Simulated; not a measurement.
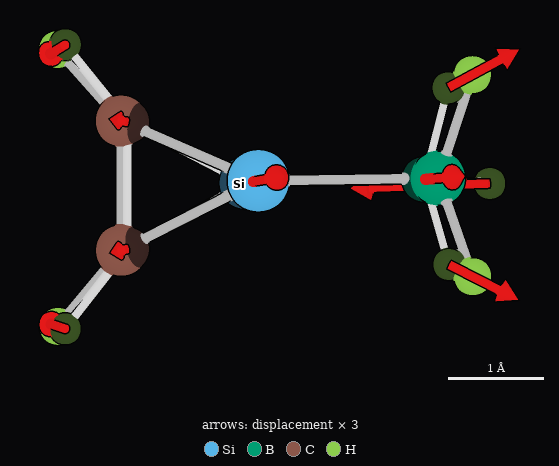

A relaxation of C$_{2}$H$_{5}$BSi. The starting structure is drawn faded, the final one solid; red arrows show the displacements, magnified 3 times. The two geometries are superimposed by the best rigid fit.

Style: ball-and-stick. Shown at a tilt.



Theory: RKS PBE-D4/def2-SVP. (force threshold 0.03 eV/Å; at most 250 steps)

What did the optimiser do to the structure, and how much energy did it gain?

After 12 geometry steps the energy has fallen by 107.4 kcal/mol. The largest force component goes from 27 to 0.0076 eV/Å. The largest move after the best rigid fit is that of an H atom, 0.52 Å. By element the largest moves are H 0.52 Å, Si 0.42 Å, B 0.24 Å, C 0.08 Å. Some distances before and after: C–Si 1.473 → 1.815 Å, B–H 1.150 → 1.267 Å, B–H 1.150 → 1.217 Å, B–Si 1.984 → 1.941 Å. Bond angles that change, for instance: Si–B–H 108.6° → 79.6°, H–B–H 108.1° → 122.1°, C–Si–C 54.1° → 44.2°.

Cost: the run behind this (9 atoms in its input) needed 31 s of wall time on 2 threads of Intel Xeon Platinum 8259CL. Command: `dft run in.yaml --threads 2 --pin off --events-out ev --progress --plain --max-ram 4352MiB`. The host was shared, and the program was a development build.
